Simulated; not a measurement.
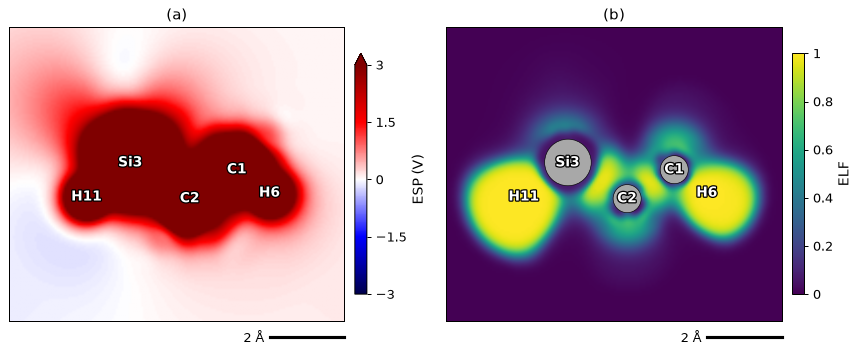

*C2H9NSSi (SMILES CC[SiH](N)S). (a) electrostatic potential; (b) electron localisation function on the plane of atoms C1, C2 and Si3. Grey discs cover the atomic cores in the ELF map.*

Level of theory: SCF PBE, Gaussian basis.

| atom | x (Å) | y (Å) | z (Å) |
| --- | --- | --- | --- |
| C | -0.9191 | -0.1597 | 1.6473 |
| C | 0.4662 | 0.0359 | 1.1527 |
| Si | 0.7121 | 0.0430 | -0.6940 |
| N | -0.1077 | 1.2299 | -1.4762 |
| S | 0.1055 | -1.7991 | -1.5679 |
| H | -1.0012 | -0.0763 | 2.7286 |
| H | -1.5776 | 0.6980 | 1.2687 |
| H | -1.3650 | -1.0475 | 1.3015 |
| H | 1.0729 | -0.7479 | 1.6402 |
| H | 0.8699 | 0.9757 | 1.5881 |
| H | 2.1470 | 0.2715 | -1.0201 |
| H | 0.0435 | 1.2021 | -2.4510 |
| H | -1.2147 | 0.9986 | -1.4081 |
| H | 0.7554 | -1.6535 | -2.6812 |

Question: What does the map show?

Answer: Atoms in the plane: C, Si and H.
C–C (1.48 Å): the ELF peaks at about 0.95 between the atoms, as expected for a shared electron pair.
C–Si (1.86 Å): the ELF peaks at about 0.95 between the atoms: localised, covalent bonding.
The potential has no marked negative region in this plane.

Run time: the run behind this (14 atoms in its input) took 5.9 s on one thread of Arm Neoverse V2. The host was shared, and the program was a development build.
